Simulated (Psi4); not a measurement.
# C2H3BFN (SMILES FB1C=NC1) at HSE06/def2-SVP

What is the vertical singlet–triplet gap of C2H3BFN at HSE06/def2-SVP? 

The calculation is run with Psi4 1.11.

2 further runs of the same task are left out: 1 that didn't finish, 1 set aside as unsound or not needed. Runs told in other sessions of the task aren't counted.

### 1 Starting point

The species is C2H3BFN (8 atoms), meant as a singlet with charge 0. SMILES: `FB1C=NC1`. The shape is that of a PBE0-D4/def2-TZVP optimisation.

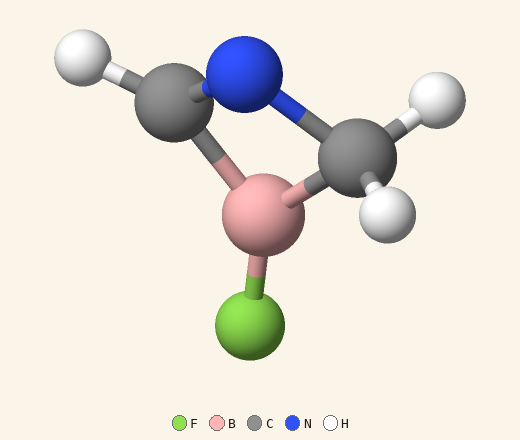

Viewed from a chosen angle; fluorine green, boron pink, carbon grey, nitrogen blue, hydrogen white.

### 2 Energy and forces at HSE06/def2-SVP

run.py

```python
import psi4

psi4.set_memory('2200 MB')
psi4.set_num_threads(1)
psi4.core.set_output_file('psi4.out', False)

mol = psi4.geometry("""
F      0.213200    -1.007300     1.918400
B     -0.024100    -0.304800     0.836200
C      0.319000     1.128500     0.345800
N      0.303900     0.728600    -0.881200
C     -0.301700    -0.640600    -0.682300
H      0.656500     2.120900     0.633900
H      0.257100    -1.432700    -1.186200
H     -1.331600    -0.649700    -1.040300
symmetry c1
""")

psi4.set_options(dict(puream=True, e_convergence=1e-09, d_convergence=1e-08, scf_type='pk', dft_radial_points=99, dft_spherical_points=590))

e_tot, wfn = psi4.gradient('hse06/def2-SVP', molecule=mol, return_wfn=True)
print('gradient / Eh bohr^-1')
print(e_tot.np.round(6))
print(f'energy = {wfn.energy():.10f} Eh')
```

Command:

```
python run.py
```

psi4.out:

```text
[...]
  Running in c1 symmetry.
[...]
  Nuclear repulsion =  145.302480494240513
[...]
  Multiplicity = 1
[...]
  Nalpha       = 18
  Nbeta        = 18
[...]
    Number of basis functions: 85
[...]
   @RKS iter   1:  -256.78233572085747   -1.94501e-01   7.47022e-03 DIIS/ADIIS
[...]
   @RKS iter  12:  -256.99903580386012   -8.81073e-12   7.86699e-09 DIIS
[...]
    Orbital Energies [Eh]
    ---------------------
    Doubly Occupied:
       1A    -24.783312     2A    -14.406272     3A    -10.254482
       4A    -10.236055     5A     -6.847323     6A     -1.225387
       7A     -0.963609     8A     -0.691236     9A     -0.585558
      10A     -0.543431    11A     -0.514961    12A     -0.482347
      13A     -0.480104    14A     -0.443033    15A     -0.415563
      16A     -0.322600    17A     -0.317643    18A     -0.260039
[...]
  @RKS Final Energy:  -256.99903580386012
   => Energetics <=
    Nuclear Repulsion Energy =            145.3024804942405126
    One-Electron Energy =                -638.5508924868563554
    Two-Electron Energy =                 261.9296057922032332
    DFT Exchange-Correlation Energy =     -25.6802296034474899
    Empirical Dispersion Energy =           0.0000000000000000
    VV10 Nonlocal Energy =                  0.0000000000000000
    Total Energy =                       -256.9990358038601244
[...]
 Multipole Moments:
 ------------------------------------------------------------------------------------
     Multipole            Electronic (a.u.)      Nuclear  (a.u.)        Total (a.u.)
 ------------------------------------------------------------------------------------
 L = 1.  Multiply by 2.5417464519 to convert [e a0] to [Debye]
 Dipole X            :          0.4421026           -0.6714293           -0.2293266
 Dipole Y            :         -1.3924779            1.3570595           -0.0354184
 Dipole Z            :          4.6257082           -4.4530754            0.1726328
 Magnitude           :                                                    0.2892184
[...]
  -Total Gradient:
     Atom            X                  Y                   Z
    ------   -----------------  -----------------  -----------------
       1       -0.000529257969     0.001612031283    -0.001959698085
       2        0.000513414909    -0.000380864884    -0.000664739890
       3        0.001815595630     0.002841313406    -0.001287817827
       4        0.000658919528     0.003480619677     0.003676803639
       5       -0.003514895394    -0.006218607718    -0.002591725287
       6       -0.002158906846    -0.006436032223    -0.002211658920
       7       -0.002738034102     0.004711010964     0.002899941019
       8        0.005955521091     0.000407455470     0.002133945498
[...]
```

Standard output:

```text
gradient / Eh bohr^-1
[[-0.000529  0.001612 -0.00196 ]
 [ 0.000513 -0.000381 -0.000665]
 [ 0.001816  0.002841 -0.001288]
 [ 0.000659  0.003481  0.003677]
 [-0.003515 -0.006219 -0.002592]
 [-0.002159 -0.006436 -0.002212]
 [-0.002738  0.004711  0.0029  ]
 [ 0.005956  0.000407  0.002134]]
energy = -256.9990358039 Eh
```

Wall time 64 s (1 thread of Intel Xeon Platinum 8259CL at 2.50GHz (Skylake/Cascade Lake), shared host); peak memory 1.3 GiB.

### 3 The triplet at the same level

job.dat

```
memory 2200 mb

molecule mol {
  0 3
  F      0.213200    -1.007300     1.918400
  B     -0.024100    -0.304800     0.836200
  C      0.319000     1.128500     0.345800
  N      0.303900     0.728600    -0.881200
  C     -0.301700    -0.640600    -0.682300
  H      0.656500     2.120900     0.633900
  H      0.257100    -1.432700    -1.186200
  H     -1.331600    -0.649700    -1.040300
  symmetry c1
  no_reorient
  no_com
}

set basis def2-SVP
set reference uks
set puream true
set e_convergence 1e-09
set d_convergence 1e-08
set scf_type pk
set dft_radial_points 99
set dft_spherical_points 590
set maxiter 100

result, w = gradient('hse06', return_wfn=True)
oeprop(w, 'LOWDIN_CHARGES', 'MULLIKEN_CHARGES', 'QUADRUPOLE', title='HSE06')
```

Command:

```
psi4 -n 1 job.dat job.out
```

job.out:

```text
[...]
  Running in c1 symmetry.
[...]
  Nuclear repulsion =  145.302480494240513
[...]
  Multiplicity = 3
[...]
  Nalpha       = 19
  Nbeta        = 17
[...]
    Number of basis functions: 85
[...]
   @UKS iter   1:  -256.67013556309155   -8.23009e-02   7.67576e-03 DIIS/ADIIS
[...]
   @UKS iter  17:  -256.89357603807696    5.45697e-12   2.77625e-09 DIIS
[...]
   @S^2 Observed:                2.006543011E+00
[...]
    Orbital Energies [Eh]
    ---------------------
    Alpha Occupied:
       1A    -24.762849     2A    -14.445389     3A    -10.258980
       4A    -10.245404     5A     -6.830512     6A     -1.207064
       7A     -0.990614     8A     -0.706254     9A     -0.607674
      10A     -0.539766    11A     -0.531935    12A     -0.483886
      13A     -0.472394    14A     -0.448028    15A     -0.431480
      16A     -0.351118    17A     -0.333501    18A     -0.317331
      19A     -0.152043
    Alpha Virtual:
      20A      0.007830    21A      0.064863    22A      0.096358
      23A      0.103660    24A      0.111223    25A      0.134768
[...]
  @UKS Final Energy:  -256.89357603807696
   => Energetics <=
    Nuclear Repulsion Energy =            145.3024804942405126
    One-Electron Energy =                -638.4577086589201826
    Two-Electron Energy =                 261.9437056610190098
    DFT Exchange-Correlation Energy =     -25.6820535344163474
    Empirical Dispersion Energy =           0.0000000000000000
    VV10 Nonlocal Energy =                  0.0000000000000000
    Total Energy =                       -256.8935760380770148
  UHF NO Occupations:
  HONO-2 :   17  A 1.9984245
  HONO-1 :   18  A 1.0000000
[...]
  -Total Gradient:
     Atom            X                  Y                   Z
    ------   -----------------  -----------------  -----------------
       1        0.007121598479     0.007787143599    -0.015807037430
       2       -0.012204588357    -0.031184825033     0.021044931783
       3       -0.024547166464    -0.031089988115    -0.056310231629
       4        0.028458360451     0.046922486976     0.027115849777
       5       -0.005683999445     0.007423254694     0.030265844557
       6        0.002928287362    -0.004783004661    -0.009092356338
       7       -0.003823354246     0.003201140305     0.002822923714
       8        0.007750914715     0.001746060643    -0.000055339244
[...]
 Multipole Moments:
 ------------------------------------------------------------------------------------
     Multipole            Electronic (a.u.)      Nuclear  (a.u.)        Total (a.u.)
 ------------------------------------------------------------------------------------
 L = 1.  Multiply by 2.5417464519 to convert [e a0] to [Debye]
 Dipole X            :         -7.0228919            6.8245569           -0.1983349
 Dipole Y            :          4.8635166           -4.7689129            0.0946038
 Dipole Z            :        -22.5550946           22.0466788           -0.5084158
 Magnitude           :                                                    0.5538712
 L = 2.  Multiply by 1.3450342976 to convert [e a0^2] to [Debye ang]
 Quadrupole XX       :        -36.8384924           16.0177729          -20.8207195
 Quadrupole XY       :        -16.5378245           17.3646572            0.8268327
[...]
  Mulliken Charges: (a.u.)
   Center  Symbol    Alpha    Beta     Spin     Total
       1     F     4.55836  4.52448  0.03388 -0.08284
       2     B     2.67834  2.24813  0.43021  0.07353
       3     C     3.23848  2.82657  0.41191 -0.06505
       4     N     4.11693  3.03391  1.08302 -0.15084
       5     C     3.01579  2.97444  0.04135  0.00977
       6     H     0.47611  0.46407  0.01204  0.05983
       7     H     0.46152  0.46696 -0.00544  0.07153
       8     H     0.45448  0.46145 -0.00698  0.08407
   Total alpha = 19.00000, Total beta = 17.00000, Total charge = -0.00000
[...]
```

It took 1.8 min on 1 thread of Intel Xeon Platinum 8259CL at 2.50GHz (Skylake/Cascade Lake), shared host; peak memory 1.3 GiB.

### 4 What came out

Level: HSE06/def2-SVP.

| quantity | value |
| --- | --- |
| singlet: total energy | -256.99904 Eh |
| singlet: dipole moment | 0.74 D |
| singlet: HOMO energy | -7.08 eV |
| singlet: LUMO energy | -2.05 eV |
| singlet: HOMO–LUMO gap | 5.03 eV |
| singlet: largest force on an atom | 0.391 eV/Å |
| triplet: total energy | -256.89358 Eh |
| triplet: dipole moment | 1.41 D |
| triplet: HOMO energy (highest over α and β) | -4.14 eV |
| triplet: ⟨S²⟩ | 2.007 |
| triplet: largest force on an atom | 3.540 eV/Å |
| vertical energy of the triplet above the singlet | 2.870 eV |

In words: At this shape the triplet lies 2.87 eV (277 kJ/mol) above the singlet. The largest force (singlet) is 0.39 eV/Å: the shape isn't a stationary point for this species at this level. With no_com the log's rotational constants are taken about the origin, not the centre of mass, so they aren't the molecule's. Mulliken charges (triplet) run from -0.15 on N4 to +0.08 on H8; they depend strongly on the basis.
